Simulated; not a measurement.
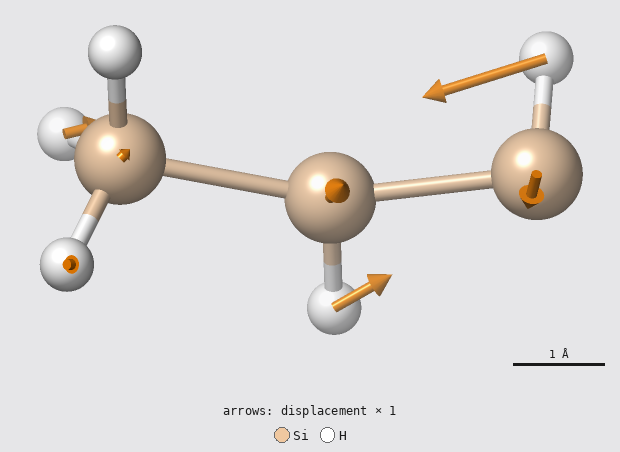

This is a relaxation of Si3H5 (charge +1). The starting structure is drawn; orange arrows show the displacements, at their true length. The two geometries are superimposed by the best rigid fit.

Style: ball-and-stick. Shown at a tilt.

These are results of RKS PBE0-D4/def2-TZVP, not measurements. Set-up: force threshold 0.005 eV/Å; at most 200 steps.

Atoms of which element are displaced furthest, and by how much?

Answer. Hydrogen: up to 1.44 Å, against 0.58 Å for silicon.

What did the optimiser do to the structure, and how much energy did it gain?

Answer. After 25 accepted moves (26 points after the start) the energy has fallen by 0.988 eV. The largest force component goes from 0.66 to 0.0035 eV/Å. The line search rejected the trial step at point 23 of the run, counted from 0. The atom that moves furthest after the best rigid fit is an H atom (1.44 Å). Largest moves by element: H 1.44 Å, Si 0.58 Å. Near-neighbour distances that change, for instance: H–Si 2.900 → 1.653 Å, H–Si 2.886 → 1.733 Å, H–Si 1.500 → 1.733 Å, H–Si 1.484 → 1.653 Å. Among the angles between lasting bonds that change: Si–Si–H 96.9° → 48.4°, Si–Si–H 96.7° → 51.7°, Si–Si–H 105.0° → 112.3°. The run took 76 s on 2 threads of Arm Neoverse V1, with other jobs on the host.
